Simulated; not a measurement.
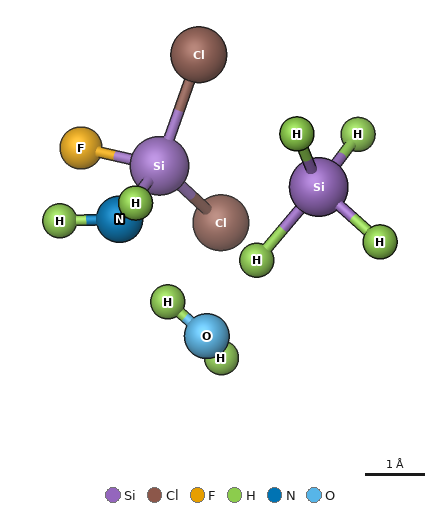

Si$_{2}$NH$_{8}$OCl$_{2}$F (started from a transition state, displaced along its imaginary mode), before the relaxation. A ball-and-stick model, seen at a tilt.

These are results of RKS PBE0-D4/def2-TZVP, not measurements.

The input:
```yaml
crystal:
  periodic: [false, false, false]
  atoms:
    - {symbol: Si, position_ang: [-1.150096, 0.964259, -0.255043]}
    - {symbol: Si, position_ang: [0.403356, -1.739866, -0.859247]}
    - {symbol: Cl, position_ang: [-1.519669, 0.516483, -2.213711]}
    - {symbol: Cl, position_ang: [-2.163856, -0.195367, 1.096943]}
    - {symbol: F, position_ang: [-1.959202, 2.310530, -0.074097]}
    - {symbol: H, position_ang: [0.863289, 0.581960, 1.358584]}
    - {symbol: N, position_ang: [0.428157, 1.551001, 0.129676]}
    - {symbol: H, position_ang: [0.541941, -0.839635, 0.551243]}
    - {symbol: O, position_ang: [1.105661, -0.140549, 1.804043]}
    - {symbol: H, position_ang: [1.191565, -2.872993, -0.316617]}
    - {symbol: H, position_ang: [-0.893887, -2.315834, -1.348433]}
    - {symbol: H, position_ang: [1.121534, -1.259303, -2.095980]}
    - {symbol: H, position_ang: [1.176301, 1.323053, -0.519923]}
    - {symbol: H, position_ang: [0.411701, 2.554599, 0.288339]}
    - {symbol: H, position_ang: [0.443003, -0.438437, 2.454524]}
basis:
  gaussian: {orbitals: def2-TZVP}
hamiltonian: {xc: pbe0, dispersion: d4}
relax: {f_tol: 0.005, max_steps: 200}
```

Run as
```bash
dft run in.yaml --threads 4 --pin off --events-out ev --progress --plain --max-ram 66560MiB --backend cuda --devices 0, --max-vram 37GiB
```

Predict the outcome.

H6 moves most after the best rigid fit: 1.55 Å. Largest moves by element: H 1.55 Å, Cl 0.94 Å, F 0.80 Å, Si 0.71 Å, N 0.49 Å, O 0.32 Å. Among the contacts that change: Si1–Si2 3.177 → 4.340 Å, Si2–Cl3 3.259 → 3.799 Å, Si2–H8 1.679 → 1.487 Å, H6–O9 0.883 → 0.960 Å. Bond angles that change, for instance: H8–Si2–H10 93.3° → 108.8°, H8–Si2–H11 123.4° → 108.9°, F5–Si1–N7 98.8° → 111.6°. Over 84 accepted moves (99 points after the start) the energy falls by 47.4 kcal/mol. Largest force component: 6.1 eV/Å at the start, 0.0012 eV/Å at the end. The line search rejected the trial steps at points 6, 20, 24, 30, 33, 53, 54, 57 and more of the run, counted from 0. The forces were under the threshold at step 72 (counted from 0), but the run went on from there. The run took about 260 s of wall time on a shared GPU.

The structure at the end:

```xyz
15

Si   -1.4977    1.5806   -0.2605
Si    0.5838   -2.1581   -0.9874
Cl   -2.0566    0.4329   -1.8539
Cl   -2.1412    0.6790    1.4477
F    -2.3102    2.9247   -0.4503
H     1.5457    0.3445    2.7349
N     0.1418    1.8664   -0.1222
H    -0.2525   -1.8024    0.1895
O     1.3861    0.0176    1.8462
H     1.6229   -3.1300   -0.5609
H    -0.2811   -2.7774   -2.0212
H     1.2311   -0.9385   -1.5258
H     0.6992    1.3143    0.5235
H     0.6761    2.2452   -0.8865
H     0.6522   -0.5990    1.9272
```

The end point in the same view:

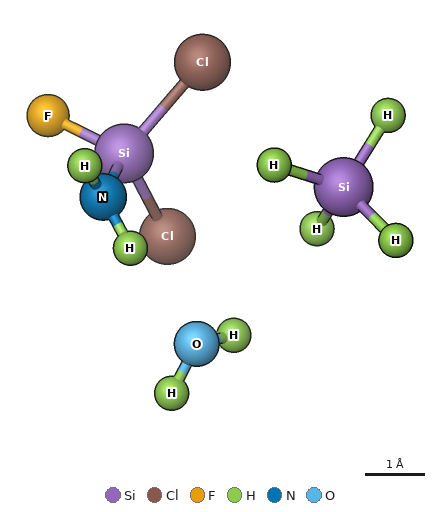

Hardware used: one NVIDIA H100 GPU, with 4 threads of AMD EPYC 7R13. The host and GPU were shared with other jobs. The program was a development build.
